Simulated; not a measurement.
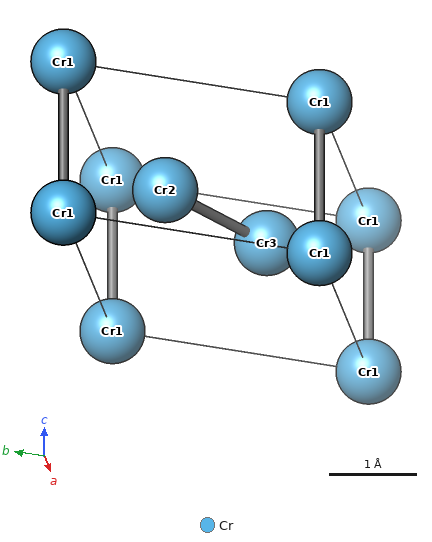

Fig. 1: The structure as given in the input (ball-and-stick view of the cell of the calculation, seen at an oblique angle; atoms are numbered from 1 in the order of the input). An atom can appear more than once, as a periodic image.

## Geometry relaxation of Cr (part 1 of 2)

Cr (3 atoms in the cell), computed with DFT, PBEsol, PAW with the program's default frozen-core files, scalar-relativistic, spin-polarised.

The structure was built on a prototype by a generator; it need not be a known phase. Its volume is 0.49 times that of the source entry. It belongs to a series of runs on one base structure; here: omega relaxed under pressure, PAW files. Figures and captions count atoms from 1; the log counts them from 0 in places.

## Log
```
Engine: dft, aarch64-unknown-linux-gnu
Pseudopotentials: kind: paw
Pseudopotential: Cr, paw, valence charge 14, recommended cutoff 420 eV (normal), Cr.paw
Functional definition: PBEsol
  exchange = pbesol_x
  correlation = pbesol_c
Crystal: 3 atoms, lattice volume = 16.455 Å³
Basis set: ecut = 420 eV, 295 PW (Γ), exchange–correlation on 48×48×30 points (8 copies of the dense FFT grid, shifted against one another)
Bands: 29, of which v1, the nominal top of the filled ones, is band 21 counted from 1 (20 counted from 0)
Symmetry: 24 space group operations
Space group: P6/mmm (ITA 191), of the structure as read, at distance tolerance 2.5e-5 Å
Magnetic group: BNS 191.233 (UNI 1463), of the structure as read, at distance tolerance 2.5e-5 Å
k-points: 171 of 2304
Non-local potential: Cr, projectors of the file, l = 0: 3, l = 1: 2, l = 2: 3, l = 3: 1
PAW form: soft (Blöchl's): semilocal exchange-correlation on the pseudo side does not see the compensation charge
PAW frozen core: Cr, regenerated for the run's functional, and the local potential with it (the file was generated under x = pbe(κ = 0.804, μ = 0.2195149727645171), c = pbe(β = 0.06672455060314922))
PAW one-centre angular grid: Cr, 590 points (default); XC on 64 Gauss nodes
Initial density: superposition of atomic densities (chi_scale 0.1, normalization cell)
Starting moments: Σ|m| = 6 μB on 3 of 3 sites
Initial wavefunctions: pseudopotential atomic-orbital guess
Functional: x = pbesol(κ = 0.804, μ = 0.12345679012345678), c = pbesol(β = 0.046)
SCF iter   1: F=—  HF=-9993.276911 eV  |F-HF|=—  |Δ(HF+E_count)|=         —  Δρ=1.71e-1 (↑1.71e-1 ↓1.08e-1)  dr2=2.28e0  dr2_m=2.14e0  M=2.940 μB ∫|m|=2.940 μB  β_m=0.30  ethr=3.10e-3  ⟨swp⟩=5.7  Hψ=36637  notcnv=0
Mixer restart at iter 1: flushing history
preconditioner: auto → none  [metal: Δε(μ)=0.003 eV  Ē_g=31.630 eV  σ=0.080 eV  W_gap=0.01  n_scr=6 (ndim 8)  ℏωp=54.9 eV  f_vac=0.000  D(μ)=1.42/eV (n_scr^D=8)  sad-step TF]
SCF iter   2: F=—  HF=-10002.919081 eV  |F-HF|=—  |Δ(HF+E_count)|=    9.64e0  Δρ=1.20e-1 (↑1.20e-1 ↓8.44e-2)  dr2=7.52e-1  dr2_m=1.28e0  M=2.724 μB ∫|m|=2.724 μB  β_m=0.65  ethr=3.10e-3  ⟨swp⟩=2.0  Hψ=14799  notcnv=0  defer=354
SCF iter   3: F=—  HF=-10021.783828 eV  |F-HF|=—  |Δ(HF+E_count)|=    1.89e1  Δρ=5.29e-2 (↑5.29e-2 ↓4.90e-2)  dr2=3.31e-1  dr2_m=3.17e-1  M=1.568 μB ∫|m|=1.568 μB  β_m=0.74  ethr=1.79e-3  ⟨swp⟩=3.2  Hψ=21044  notcnv=0  defer=358
SCF iter   4: F=—  HF=-10022.618536 eV  |F-HF|=—  |Δ(HF+E_count)|=   8.35e-1  Δρ=6.05e-2 (↑6.05e-2 ↓5.31e-2)  dr2=1.51e0  dr2_m=1.44e-1  M=0.905 μB ∫|m|=0.905 μB  β_m=0.60  ethr=7.87e-4  ⟨swp⟩=3.4  Hψ=22259  notcnv=0  defer=404
SCF iter   5: F=—  HF=-10021.028225 eV  |F-HF|=—  |Δ(HF+E_count)|=    1.59e0  Δρ=1.94e-2 (↑1.94e-2 ↓1.49e-2)  dr2=8.29e-2  dr2_m=1.99e-2  M=0.050 μB ∫|m|=0.086 μB  β_m=0.66  ethr=7.87e-4  ⟨swp⟩=3.5  Hψ=23187  notcnv=0  defer=411
SCF iter   6: F=—  HF=-10022.453607 eV  |F-HF|=—  |Δ(HF+E_count)|=         —  Δρ=1.45e-2 (↑1.45e-2 ↓4.85e-3)  dr2=1.78e-2  dr2_m=1.10e-2  M=0.047 μB ∫|m|=0.054 μB  β_m=0.66  ethr=1.97e-4  ⟨swp⟩=2.2  Hψ=17940  notcnv=0  defer=398
Mixer restart at iter 6: flushing history
SCF iter   7: F=—  HF=-10022.600260 eV  |F-HF|=—  |Δ(HF+E_count)|=   1.47e-1  Δρ=7.19e-3 (↑6.71e-3 ↓7.19e-3)  dr2=1.89e-2  dr2_m=2.81e-3  M=0.027 μB ∫|m|=0.030 μB  β_m=0.68  ethr=4.23e-5  ⟨swp⟩=2.3  Hψ=18700  notcnv=0  defer=398
SCF iter   8: F=—  HF=-10022.633860 eV  |F-HF|=—  |Δ(HF+E_count)|=   3.36e-2  Δρ=1.03e-2 (↑1.03e-2 ↓9.14e-3)  dr2=5.91e-2  dr2_m=8.89e-4  M=0.017 μB ∫|m|=0.018 μB  β_m=0.51  ethr=4.23e-5  ⟨swp⟩=2.8  Hψ=20424  notcnv=0  defer=398  recentre
SCF iter   9: F=—  HF=-10022.633189 eV  |F-HF|=—  |Δ(HF+E_count)|=   6.71e-4  Δρ=1.89e-3 (↑1.89e-3 ↓1.52e-3)  dr2=8.78e-4  dr2_m=2.05e-4  M=0.008 μB ∫|m|=0.008 μB  β_m=0.49  ethr=4.23e-5  ⟨swp⟩=2.5  Hψ=18842  notcnv=0  defer=399
SCF iter  10: F=—  HF=-10022.632926 eV  |F-HF|=—  |Δ(HF+E_count)|=   2.63e-4  Δρ=3.66e-4 (↑2.33e-4 ↓3.66e-4)  dr2=7.32e-6  dr2_m=9.38e-6  M=0.002 μB ∫|m|=0.002 μB  β_m=0.70  ethr=2.09e-6  ⟨swp⟩=2.1  Hψ=13816  notcnv=0  defer=399
SCF iter  11: F=—  HF=-10022.633304 eV  |F-HF|=—  |Δ(HF+E_count)|=   3.77e-4  Δρ=1.06e-4 (↑7.77e-5 ↓1.06e-4)  dr2=1.72e-6  dr2_m=6.58e-7  M=0.000 μB ∫|m|=0.000 μB  β_m=0.85  ethr=1.74e-8  ⟨swp⟩=2.2  Hψ=16968  notcnv=0  defer=399
SCF iter  12: F=—  HF=-10022.633310 eV  |F-HF|=—  |Δ(HF+E_count)|=   6.12e-6  Δρ=2.67e-5 (↑2.67e-5 ↓2.48e-5)  dr2=7.62e-8  dr2_m=6.00e-8  M=0.000 μB ∫|m|=0.000 μB  β_m=0.78  ethr=4.10e-9  ⟨swp⟩=2.1  Hψ=13303  notcnv=0  defer=399
SCF iter  13: F=—  HF=-10022.633310 eV  |F-HF|=—  |Δ(HF+E_count)|=   2.90e-8  Δρ=8.41e-6 (↑5.59e-6 ↓8.41e-6)  dr2=1.94e-8  dr2_m=3.05e-9  M=0.000 μB ∫|m|=0.000 μB  β_m=0.89  ethr=1.81e-10  ⟨swp⟩=2.0  Hψ=16133  notcnv=0  defer=399
SCF iter  14: F=—  HF=-10022.633310 eV  |F-HF|=—  |Δ(HF+E_count)|=  8.57e-10  Δρ=9.93e-7 (↑6.06e-7 ↓9.93e-7)  dr2=3.89e-10  dr2_m=2.08e-11  M=0.000 μB ∫|m|=0.000 μB  β_m=0.91  ethr=4.61e-11  ⟨swp⟩=1.8  Hψ=11014  notcnv=0  defer=399
SCF iter  15: F=-10022.633310 eV  HF=-10022.633310 eV  |F-HF|=3.64e-12  |Δ(HF+E_count)|=  2.76e-10  Δρ=1.16e-7 (↑1.11e-7 ↓1.16e-7)  dr2=5.03e-12  dr2_m=1.78e-13  M=0.000 μB ∫|m|=0.000 μB  ethr=1.00e-12  ⟨swp⟩=10.5  Hψ=54829  notcnv=0
WARN: the starting moments were not kept: the SCF closed with an absolute magnetisation of 5.8e-7 μB, where they sum to 6 μB in size (3 sites). That is at most 0.1 of that sum. Measured as dr2_m measures the in/out step, that magnetisation stands 9.2e-14 eV from none, at or under the dr2_threshold of 1.0e-7 eV: it is no larger than a step whose dr2_m would equal this threshold. The system may hold no moment; this SCF shows only that its start led to no more than that. To try another start: raise the starting moments (crystal.atoms[].spin, magnetization.per_species, magnetization.initial_magnetization, or on a non-collinear deck that types none of these the spinor_matrix: blocks that start its atoms; where the total moment is fixed, keep their sum and leave initial_magnetization as it is; typed ones take the place of any that the run laid by itself, positive ones on a crystal's lanthanoids without a Hubbard term where scf.initial_density.shell_occupations: [] is typed) or, if the notice of its spin-set hold's release reads "site moments contracting" or "site moments show no strong build", lengthen the hold (scf.mixing.spin_hold: { on: { confirm: 4 } }). Each may lead to a state that holds a moment. A second SCF, from the converged charge density, with the starting moments and any scf.initial_density.shell_occupations laid on it anew, would have followed, and was not run: the deck does not ask for one (magnetization.retry_lost_moments is false, the default). To let it run, set magnetization.retry_lost_moments: true and run the deck again, where that key's refused combinations let it; where memory then withholds it, that run's warning says so.
SCF 1 converged in 15 iterations: F = -10022.633310 eV  dr2 = 5.03e-12
  greatest PAW one-centre occupation: 1.006 electrons in one spin orbital (limit 2), on the Cr atom at site 2 (counted from 0), in its partial waves of l = 1
relax step   1: F+E_penalty+E_count = -10022.63330960 eV  Δ(F+E_penalty+E_count) = +0.000e0 eV  max|allowed force component| = 1.184e-15 eV/Å  Δτ_max = 0.0000 Å  P = +749.820 GPa  Ω = 16.455 Å³  (15 SCF iters, accepted)
Crystal: 3 atoms, lattice volume = 16.192 Å³
Initial density: handed on by an earlier stage of this run
Starting moments: Σ|m| = 6 μB on 3 of 3 sites; this step starts from the density that it was given
Initial wavefunctions: those handed on with the density
iter 1 solved again at ethr=5.46e-6 eV; its pass at ethr=3.10e-3 eV (dr2=2.29e-3 eV) is discarded
SCF iter   1: F=—  HF=-10021.349985 eV  |F-HF|=—  |Δ(HF+E_count)|=         —  Δρ=4.05e-3 (↑3.99e-3 ↓4.05e-3)  dr2=2.36e-3  dr2_m=1.14e-3  M=0.035 μB ∫|m|=0.035 μB  β_m=0.30  ethr=5.46e-6  ⟨swp⟩=1.4  Hψ=46205  notcnv=0
preconditioner: auto → none  [metal: Δε(μ)=0.003 eV  Ē_g=29.249 eV  σ=0.080 eV  W_gap=0.01  n_scr=6 (ndim 8)  ℏωp=55.4 eV  f_vac=0.000  D(μ)=3.11/eV (n_scr^D=56)]
SCF iter   2: F=—  HF=-10021.365783 eV  |F-HF|=—  |Δ(HF+E_count)|=   1.58e-2  Δρ=2.79e-3 (↑2.44e-3 ↓2.79e-3)  dr2=5.96e-4  dr2_m=6.95e-4  M=0.027 μB ∫|m|=0.027 μB  β_m=0.51  ethr=5.46e-6  ⟨swp⟩=2.4  Hψ=14846  notcnv=0
SCF iter   3: F=—  HF=-10021.384888 eV  |F-HF|=—  |Δ(HF+E_count)|=   1.91e-2  Δρ=1.63e-3 (↑1.21e-3 ↓1.63e-3)  dr2=6.07e-4  dr2_m=1.52e-4  M=0.011 μB ∫|m|=0.011 μB  β_m=0.52  ethr=1.42e-6  ⟨swp⟩=2.0  Hψ=15689  notcnv=0
SCF iter   4: F=—  HF=-10021.386862 eV  |F-HF|=—  |Δ(HF+E_count)|=   1.97e-3  Δρ=1.07e-3 (↑8.91e-4 ↓1.07e-3)  dr2=3.49e-4  dr2_m=5.80e-5  M=0.006 μB ∫|m|=0.006 μB  β_m=0.50  ethr=1.42e-6  ⟨swp⟩=2.6  Hψ=16469  notcnv=0
SCF iter   5: F=—  HF=-10021.387229 eV  |F-HF|=—  |Δ(HF+E_count)|=   3.67e-4  Δρ=3.45e-4 (↑3.45e-4 ↓2.53e-4)  dr2=1.13e-5  dr2_m=9.79e-6  M=0.001 μB ∫|m|=0.001 μB  β_m=0.61  ethr=8.31e-7  ⟨swp⟩=2.1  Hψ=12294  notcnv=0
SCF iter   6: F=—  HF=-10021.387225 eV  |F-HF|=—  |Δ(HF+E_count)|=   4.57e-6  Δρ=1.01e-4 (↑1.01e-4 ↓7.76e-5)  dr2=1.44e-7  dr2_m=1.13e-6  M=0.001 μB ∫|m|=0.001 μB  β_m=0.77  ethr=2.68e-8  ⟨swp⟩=2.4  Hψ=15019  notcnv=0
SCF iter   7: F=—  HF=-10021.387225 eV  |F-HF|=—  |Δ(HF+E_count)|=   4.69e-8  Δρ=2.22e-5 (↑2.22e-5 ↓1.82e-5)  dr2=5.65e-8  dr2_m=4.60e-8  M=0.000 μB ∫|m|=0.000 μB  β_m=0.76  ethr=3.43e-10  ⟨swp⟩=2.1  Hψ=16662  notcnv=0
iter 8 did not close the SCF: its close was put off for a magnetic moment that had not settled (scf_convergence_deferred on its scf_iter line)
SCF iter   8: F=-10021.387225 eV  HF=-10021.387225 eV  |F-HF|=2.13e-8  |Δ(HF+E_count)|=   7.47e-9  Δρ=6.41e-6 (↑6.41e-6 ↓5.17e-6)  dr2=2.29e-8  dr2_m=3.21e-10  M=0.000 μB ∫|m|=0.000 μB  β_m=0.88  ethr=1.34e-10  ⟨swp⟩=7.0  Hψ=57930  notcnv=0
SCF iter   9: F=-10021.387225 eV  HF=-10021.387225 eV  |F-HF|=3.82e-11  |Δ(HF+E_count)|=   2.03e-9  Δρ=4.83e-7 (↑4.83e-7 ↓3.10e-7)  dr2=4.72e-11  dr2_m=4.90e-12  M=-0.000 μB ∫|m|=0.000 μB  ethr=5.46e-11  ⟨swp⟩=6.5  Hψ=49102  notcnv=0
the starting moments were not kept: the SCF closed with an absolute magnetisation of 2.0e-6 μB, where they sum to 6 μB in size (3 sites). That is at most 0.1 of that sum. Measured as dr2_m measures the in/out step, that magnetisation stands 1.3e-12 eV from none, at or under the dr2_threshold of 3.0e-7 eV: it is no larger than a step whose dr2_m would equal this threshold.
SCF 2 converged in 9 iterations: F = -10021.387225 eV  dr2 = 4.72e-11
[... from here on the iterations of each SCF are left out, up to the last one ...]
relax step   2: F+E_penalty+E_count = -10021.38722494 eV  Δ(F+E_penalty+E_count) = +1.246e0 eV  max|allowed force component| = 5.921e-16 eV/Å  Δτ_max = 0.0000 Å  P = +789.198 GPa  Ω = 16.192 Å³  energy of the carried Pulay correction = +1.281e-3 eV  (9 SCF iters, dr2 threshold 3.00e-7 eV, accepted)
Crystal: 3 atoms, lattice volume = 16.216 Å³
preconditioner: auto → none  [metal: Δε(μ)=0.008 eV  Ē_g=29.161 eV  σ=0.080 eV  W_gap=0.02  n_scr=6 (ndim 8)  ℏωp=55.3 eV  f_vac=0.000  D(μ)=3.13/eV (n_scr^D=56)]
the starting moments were not kept: the SCF closed with an absolute magnetisation of 3.2e-6 μB, where they sum to 6 μB in size (3 sites). That is at most 0.1 of that sum. Measured as dr2_m measures the in/out step, that magnetisation stands 5.2e-12 eV from none, at or under the dr2_threshold of 3.0e-7 eV: it is no larger than a step whose dr2_m would equal this threshold.
SCF 3 converged in 9 iterations: F = -10021.511199 eV  dr2 = 1.27e-7
relax step   3: F+E_penalty+E_count = -10021.51119886 eV  Δ(F+E_penalty+E_count) = -1.240e-1 eV  max|allowed force component| = 2.961e-16 eV/Å  Δτ_max = 0.0000 Å  P = +786.471 GPa  Ω = 16.216 Å³  energy of the carried Pulay correction = +1.191e-3 eV  (9 SCF iters, dr2 threshold 3.00e-7 eV, accepted)
Crystal: 3 atoms, lattice volume = 16.283 Å³
Basis set: ecut = 420 eV, 307 PW (Γ), exchange–correlation on 48×48×30 points (8 copies of the dense FFT grid, shifted against one another)
preconditioner: auto → none  [metal: Δε(μ)=0.002 eV  Ē_g=29.119 eV  σ=0.080 eV  W_gap=0.01  n_scr=6 (ndim 8)  ℏωp=55.2 eV  f_vac=0.000  D(μ)=3.06/eV (n_scr^D=56)]
the starting moments were not kept: the SCF closed with an absolute magnetisation of 4.0e-6 μB, where they sum to 6 μB in size (3 sites). That is at most 0.1 of that sum. Measured as dr2_m measures the in/out step, that magnetisation stands 6.1e-12 eV from none, at or under the dr2_threshold of 3.0e-7 eV: it is no larger than a step whose dr2_m would equal this threshold.
SCF 4 converged in 9 iterations: F = -10021.862529 eV  dr2 = 4.27e-11
relax step   4: F+E_penalty+E_count = -10021.86252908 eV  Δ(F+E_penalty+E_count) = -3.513e-1 eV  max|allowed force component| = 1.480e-15 eV/Å  Δτ_max = 0.0000 Å  P = +782.742 GPa  Ω = 16.283 Å³  energy of the carried Pulay correction = +9.951e-4 eV  (9 SCF iters, dr2 threshold 3.00e-7 eV, accepted)
Crystal: 3 atoms, lattice volume = 16.328 Å³
Basis set: ecut = 420 eV, 331 PW (Γ), exchange–correlation on 48×48×30 points (8 copies of the dense FFT grid, shifted against one another)
preconditioner: auto → none  [metal: Δε(μ)=0.004 eV  Ē_g=29.075 eV  σ=0.080 eV  W_gap=0.01  n_scr=6 (ndim 8)  ℏωp=55.1 eV  f_vac=0.000  D(μ)=2.78/eV (n_scr^D=44)]
the starting moments were not kept: the SCF closed with an absolute magnetisation of 2.6e-6 μB, where they sum to 6 μB in size (3 sites). That is at most 0.1 of that sum. Measured as dr2_m measures the in/out step, that magnetisation stands 2.9e-12 eV from none, at or under the dr2_threshold of 3.0e-7 eV: it is no larger than a step whose dr2_m would equal this threshold.
SCF 5 converged in 9 iterations: F = -10022.082134 eV  dr2 = 1.74e-7
relax step   5: F+E_penalty+E_count = -10022.08213441 eV  Δ(F+E_penalty+E_count) = -2.196e-1 eV  max|allowed force component| = 2.961e-16 eV/Å  Δτ_max = 0.0000 Å  P = +780.351 GPa  Ω = 16.328 Å³  energy of the carried Pulay correction = +8.468e-4 eV  (9 SCF iters, dr2 threshold 3.00e-7 eV, accepted)
Crystal: 3 atoms, lattice volume = 16.326 Å³
preconditioner: auto → none  [metal: Δε(μ)=0.002 eV  Ē_g=29.107 eV  σ=0.080 eV  W_gap=0.01  n_scr=6 (ndim 8)  ℏωp=55.1 eV  f_vac=0.000  D(μ)=2.89/eV (n_scr^D=44)]
the starting moments were not kept: the SCF closed with an absolute magnetisation of 2.8e-6 μB, where they sum to 6 μB in size (3 sites). That is at most 0.1 of that sum. Measured as dr2_m measures the in/out step, that magnetisation stands 3.3e-12 eV from none, at or under the dr2_threshold of 3.0e-7 eV: it is no larger than a step whose dr2_m would equal this threshold.
SCF 6 converged in 8 iterations: F = -10022.070400 eV  dr2 = 1.98e-7
relax step   6: F+E_penalty+E_count = -10022.07039984 eV  Δ(F+E_penalty+E_count) = +1.173e-2 eV  max|allowed force component| = 5.921e-16 eV/Å  Δτ_max = 0.0000 Å  P = +779.922 GPa  Ω = 16.326 Å³  energy of the carried Pulay correction = +8.452e-4 eV  (8 SCF iters, dr2 threshold 3.00e-7 eV, accepted)
Crystal: 3 atoms, lattice volume = 16.327 Å³
preconditioner: auto → none  [metal: Δε(μ)=0.004 eV  Ē_g=29.106 eV  σ=0.080 eV  W_gap=0.01  n_scr=6 (ndim 8)  ℏωp=55.1 eV  f_vac=0.000  D(μ)=2.85/eV (n_scr^D=44)]
the starting moments were not kept: the SCF closed with an absolute magnetisation of 9.8e-7 μB, where they sum to 6 μB in size (3 sites). That is at most 0.1 of that sum. Measured as dr2_m measures the in/out step, that magnetisation stands 3.9e-13 eV from none, at or under the dr2_threshold of 3.0e-7 eV: it is no larger than a step whose dr2_m would equal this threshold.
SCF 7 converged in 7 iterations: F = -10022.075124 eV  dr2 = 1.20e-7
relax step   7: F+E_penalty+E_count = -10022.07512422 eV  Δ(F+E_penalty+E_count) = -4.724e-3 eV  max|allowed force component| = 2.072e-15 eV/Å  Δτ_max = 0.0000 Å  P = +780.095 GPa  Ω = 16.327 Å³  energy of the carried Pulay correction = +8.458e-4 eV  (7 SCF iters, dr2 threshold 3.00e-7 eV, accepted)
Initial wavefunctions: pseudopotential atomic-orbital guess (no wavefunctions were taken with the density)
iter 1 solved again at ethr=1.91e-8 eV; its pass at ethr=3.10e-3 eV (dr2=8.03e-6 eV) is discarded
```

Time and hardware: the run behind this (3 atoms in its input) needed 2 min (wall time) on 2 threads of Arm Neoverse N1, with a peak memory of 0.44 GiB. Launch command: `dft run input.yaml --threads 2 --pin off --max-ram 7168MiB --backend cpu --events-out ev --progress --plain --runs-dir out`. The host was shared with other jobs. The program was a development build.
